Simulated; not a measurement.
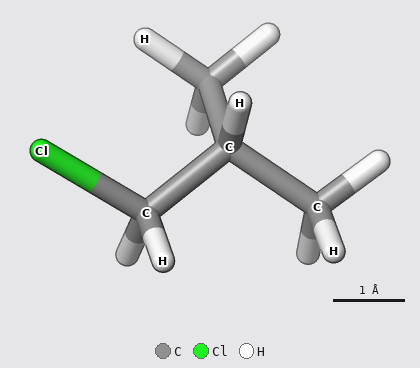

**Figure 1.** The structure as given in the input (stick view, seen at a tilt). Bond lengths as drawn: C–C 1.52 Å, C–Cl 1.79 Å and C–H 1.09 to 1.10 Å.

## Single-point calculation of C₄H₉Cl

The run: single-point calculation of C₄H₉Cl (1-chloro-2-methylpropane). Method and program: SVWN5/cc-pVDZ, RKS.

The geometry comes from this level: PBE0-D4/def2-TZVP.

## Log
```
Functional definition: SVWN5
  name "SVWN5"
  exchange = slater_x
  correlation = vwn5_c
1506 factors; their error is unknown
mean field evaluation 1: about -16722.3075 eV, gradient 7.5e1 eV
mean field evaluation 2: about -16696.4459 eV, gradient 1.2e2 eV
mean field evaluation 4: about -16736.5355 eV, gradient 7.5e0 eV
mean field evaluation 8: about -16736.6731 eV, gradient 1.7e-1 eV
mean field evaluation 16: about -16736.6140 eV, gradient 5.0e-4 eV
mean field -16736.61404390 eV, -615.0592216290 hartree, gradient 1.6e-5 eV, S^2 0.000000; 0 other end points of the search recorded, 0 dependent functions left out
reference -16736.61407394 eV, -615.0592227328 hartree; 25, 25 occupied and 94, 94 virtual orbitals, 1506 factors
Total energy: -16736.61407394 eV, -615.0592227328 hartree
```

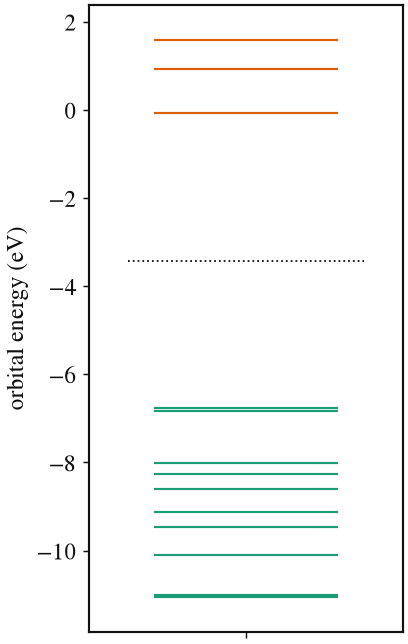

**Figure 2.** Orbital energies near the frontier; the dotted line parts filled from empty levels, and levels within 0.02 eV of each other stand side by side. Highest filled −6.77 eV, lowest empty −0.07 eV, 6.70 eV apart.

This output came from the following input.

## Input
```yaml
basis:
  gaussian:
    orbitals: cc-pVDZ
crystal:
  periodic: [false, false, false]
  atoms:
    - {symbol: C, position_ang: [-0.573270, -0.593040, 1.230530]}
    - {symbol: C, position_ang: [0.103090, 0.315580, 0.211180]}
    - {symbol: C, position_ang: [1.371860, -0.317630, -0.334650]}
    - {symbol: C, position_ang: [-0.892750, 0.637200, -0.886620]}
    - {symbol: Cl, position_ang: [-0.284190, 1.857990, -2.040540]}
    - {symbol: H, position_ang: [-0.871270, -1.541310, 0.772490]}
    - {symbol: H, position_ang: [-1.466530, -0.129320, 1.656610]}
    - {symbol: H, position_ang: [0.108850, -0.824210, 2.051530]}
    - {symbol: H, position_ang: [0.364130, 1.259140, 0.704150]}
    - {symbol: H, position_ang: [2.081590, -0.517380, 0.471210]}
    - {symbol: H, position_ang: [1.147150, -1.270280, -0.825180]}
    - {symbol: H, position_ang: [1.858800, 0.331140, -1.064150]}
    - {symbol: H, position_ang: [-1.815620, 1.044250, -0.473690]}
    - {symbol: H, position_ang: [-1.131840, -0.252120, -1.472870]}
hamiltonian:
  xc: {name: SVWN5}
output:
  orbitals: {seedname: orbitals}
```

Launched with:
```bash
dft run molecule.yaml --threads 1 --pin off --max-ram 3480MiB --events-out events.jsonl --progress --plain --runs-dir runs
```

## Summary

- outcome: converged
- total energy: −615.059223 hartree
- basis functions: 119
- SCF solution under orbital rotations: stable
- HOMO: −6.77 eV
- LUMO: −0.07 eV
- hardware: 1 thread of Arm Neoverse V2, 24 GiB of memory available, shared host
- wall time: 2.2 s
- peak memory: 0.16 GiB
